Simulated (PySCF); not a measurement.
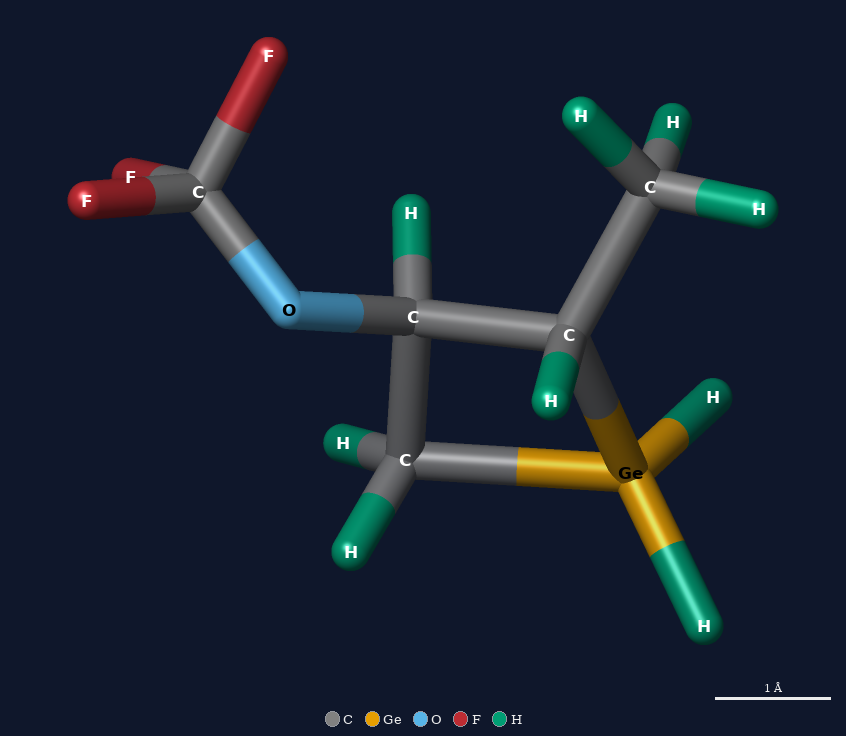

Every bond is drawn as one stick, whatever its order.

The geometry was computed by an optimisation with GFN2-xTB. No frequency run is at hand to confirm it as a minimum.

Question: Give the formula.

Answer: C₅H₉F₃GeO, 19 atoms: 5 carbon, 9 hydrogen, 3 fluorine, 1 germanium and 1 oxygen.

Question: Count the bonded pairs by element.

Answer: 7 C–H, 3 C–C, 3 C–F, 2 C–Ge, 2 C–O, 2 Ge–H.

Question: Write the SMILES.

Answer: C[C@@H]1[GeH2][CH2][C@H]1OC(F)(F)F

Question: What is the point group of this geometry?

Answer: C1.

More results for the same structure follow; atom numbers are the same in all pictures, views and colours differ.

Shape

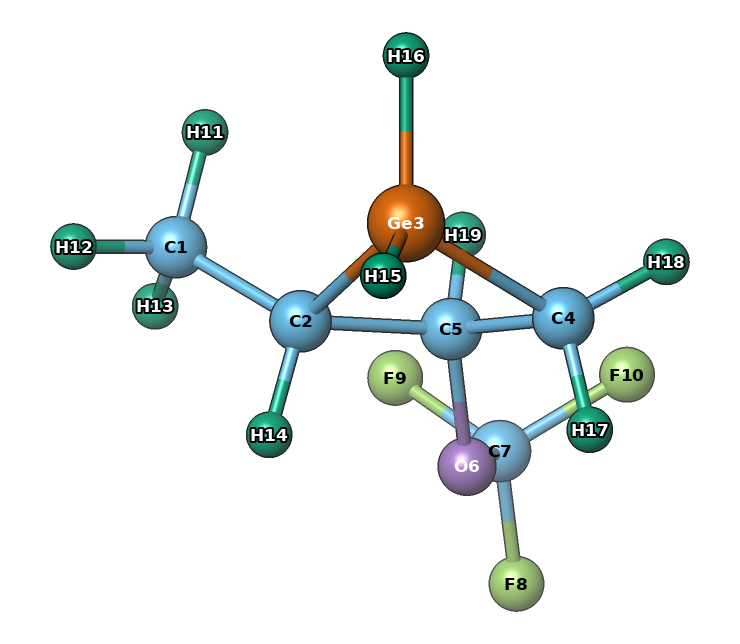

C7 lies behind O6. The molecule seen a little off the O6–C7 bond, O6 in front. Atoms fade into the background with distance from the viewer. No frequency run is at hand to confirm it as a minimum.

Question: What is the torsion angle C5–O6–C7–F8? The sign is positive where the front bond must turn clockwise to cover the back bond.

Answer: 178°, antiperiplanar (anti).

Quadrupole coupling

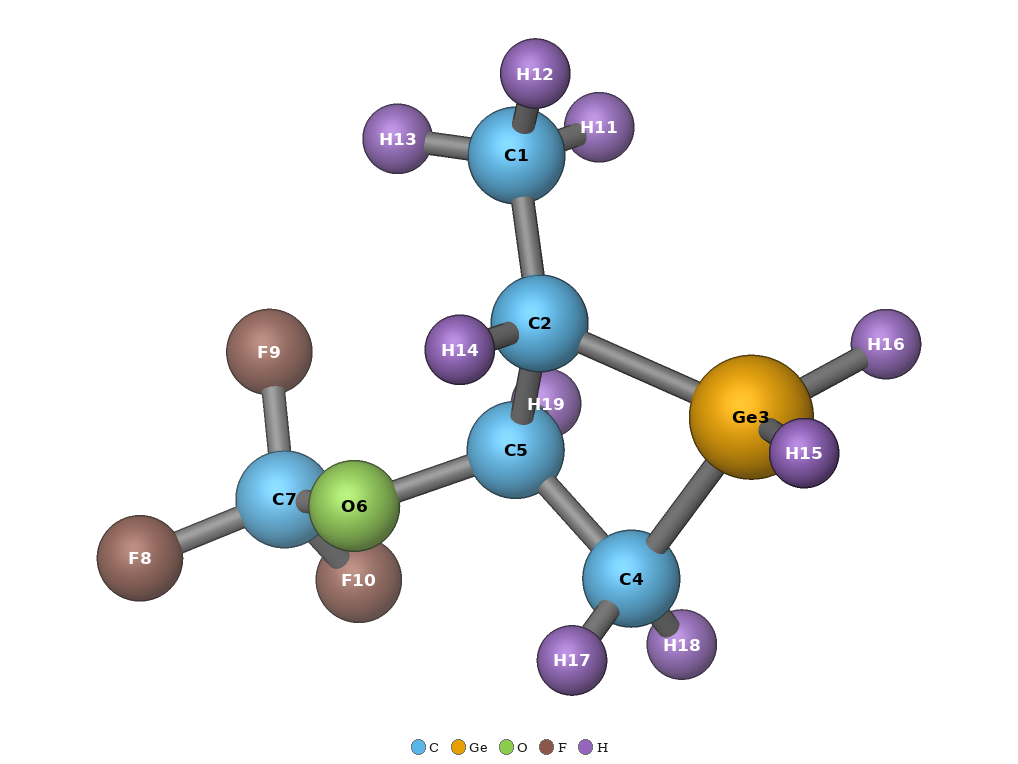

No frequency run is at hand to confirm it as a minimum. Electric field gradients from the ground-state density, PBE0/pcSseg-1 (PySCF 2.14.0), non-relativistic apart from any core potentials.

Give the largest field-gradient component, the quadrupole coupling constant and the asymmetry for 73Ge at Ge3 (Q = −196 mb), 17O at O6 (Q = −25.6 mb).

| atom | V_zz (a.u.) | e²qQ/h (MHz) | η |
| --- | --- | --- | --- |
| Ge3 | 0.659 | −30.3 | 0.10 |
| O6 | 1.839 | −11.06 | 0.86 |

NMR shielding

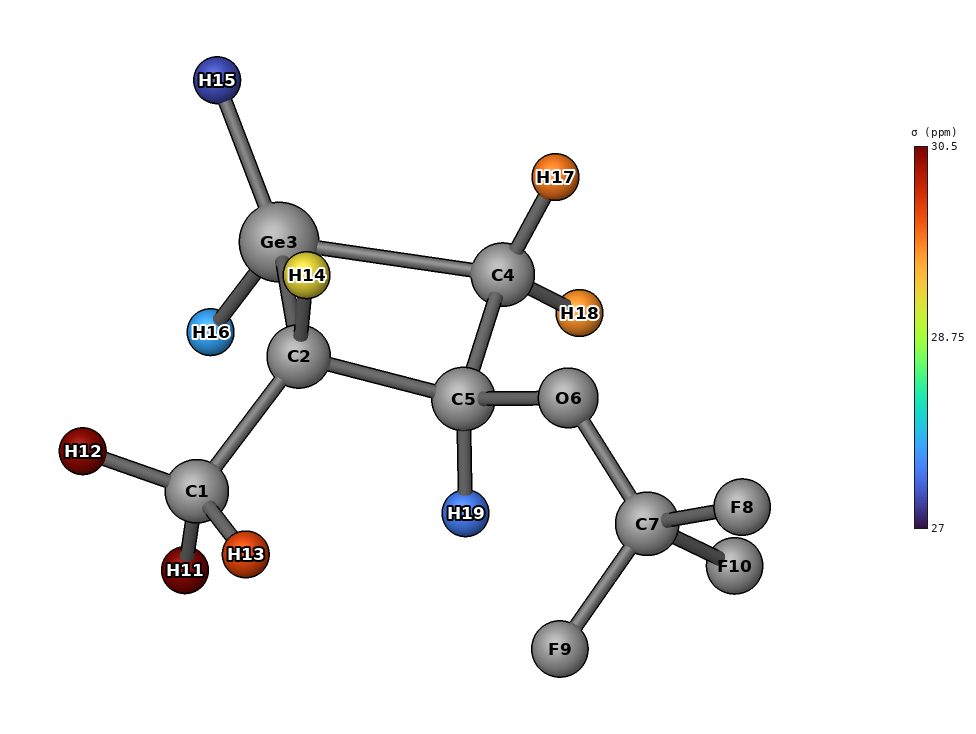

Atoms are coloured by their isotropic NMR shieldings (H only, the others grey). No frequency run is at hand to confirm it as a minimum. Method: GIAO PBE0/pcSseg-1 NMR shielding, non-relativistic, gas phase (PySCF 2.14.0).

Give the isotropic NMR shieldings of the H atoms atom by atom.

```tsv
atom	σ (ppm)
H11	30.45
H12	30.41
H13	29.90
H14	29.15
H15	27.31
H16	27.75
H17	29.65
H18	29.53
H19	27.55
```

Electronic properties

No frequency run is at hand to confirm it as a minimum. Method: PBE0/pcSseg-1, gas phase (PySCF 2.14.0).

Question: Estimate the HOMO energy (Kohn–Sham orbital).

Answer: −8.01 eV.

Question: Give the dipole moment at this level.

Answer: 3.14 D.

Question: Estimate the LUMO energy (Kohn–Sham orbital).

Answer: 0.18 eV.

The geometry is semi-empirical. Around Ge such bond lengths and angles can be off by a tenth of an ångström or more and by several degrees, and values that hang on the shape move with them.

Time and hardware: the PBE0/pcSseg-1 NMR shielding run behind this (19 atoms in its input) took 84 s of wall time on one thread (processor not recorded).
